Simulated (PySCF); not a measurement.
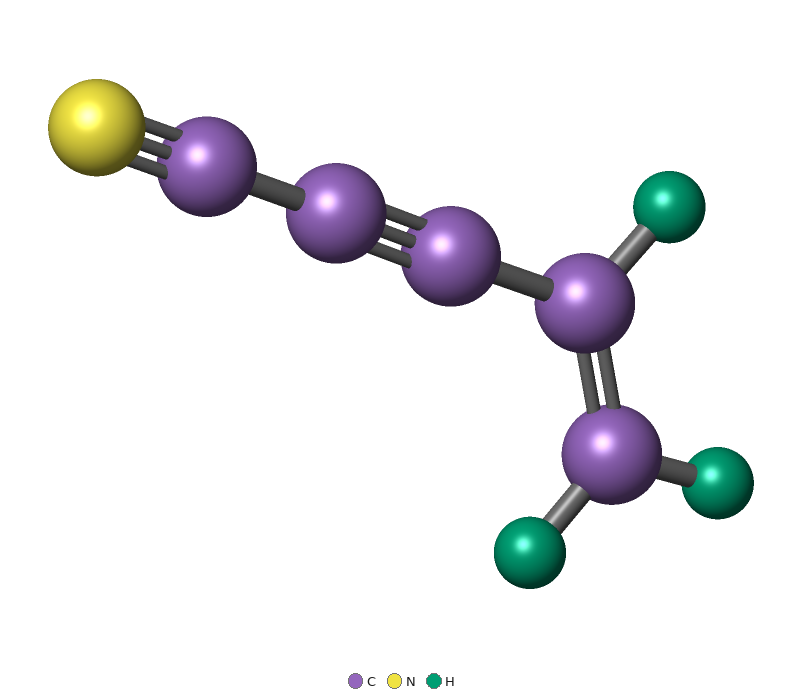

The picture comes from a calculation with PySCF.

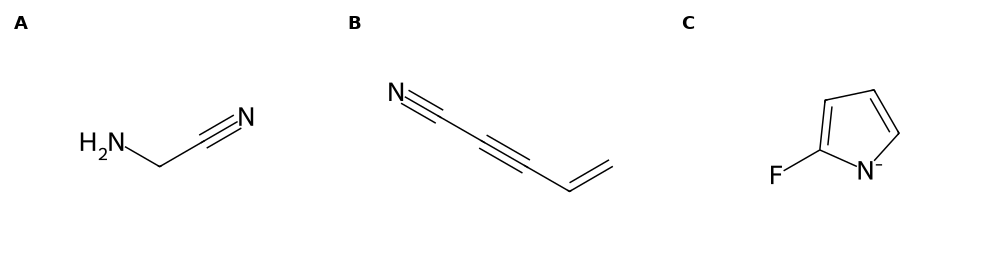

Which structural formula matches the 3D model?

B, `C=CC#CC#N`.

Time and hardware: 3 timed runs behind this (inputs of 8 to 9 atoms) took 6.9 to 12 s of wall time each, on one thread (processor not recorded).
